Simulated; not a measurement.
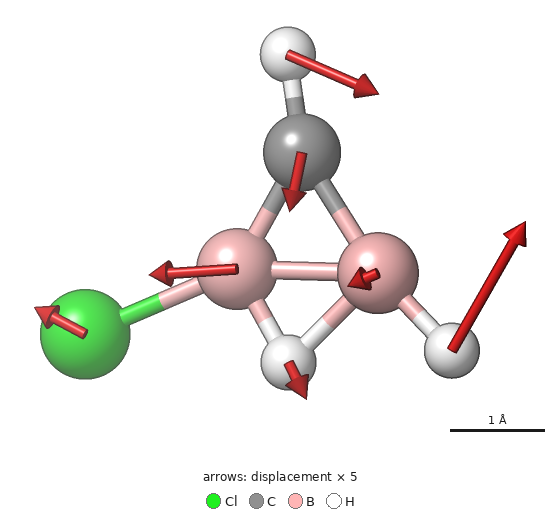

This is a relaxation of CH₃B₂Cl. The starting structure is drawn; red arrows show the displacements, magnified 5 times. The two geometries are superimposed by the best rigid fit.

A ball-and-stick model, seen at a tilt.



Computed with an electronic-structure code, RKS PBE-D4/def2-SVP. (force threshold 0.03 eV/Å; at most 250 steps)

Question: Atoms of which element are displaced furthest, and by how much?

Answer: Hydrogen: up to 0.32 Å, against 0.20 Å for boron.

Question: Describe the change and its energy.

Answer: After 6 geometry steps the energy has fallen by 20.9 kcal/mol. The largest force component goes from 5.5 to 0.017 eV/Å. The largest move after the best rigid fit is that of an H atom, 0.32 Å. By element the largest moves are H 0.32 Å, B 0.20 Å, C 0.13 Å, Cl 0.13 Å. Among the contacts that change: B–H 1.164 → 1.359 Å, B–B 1.606 → 1.739 Å, B–C 1.561 → 1.454 Å, B–Cl 1.860 → 1.754 Å. Bond angles that change, for instance: B–B–H 137.3° → 156.4°, C–B–H 168.4° → 150.6°, C–B–H 118.8° → 103.1°.

Run time: the run behind this (7 atoms in its input) needed 7 s of wall time on 2 threads of Arm Neoverse V2. Launch command: `dft run in.yaml --threads 2 --pin off --events-out ev --progress --plain --max-ram 4352MiB`. The host was shared with other jobs. The program was a development build.
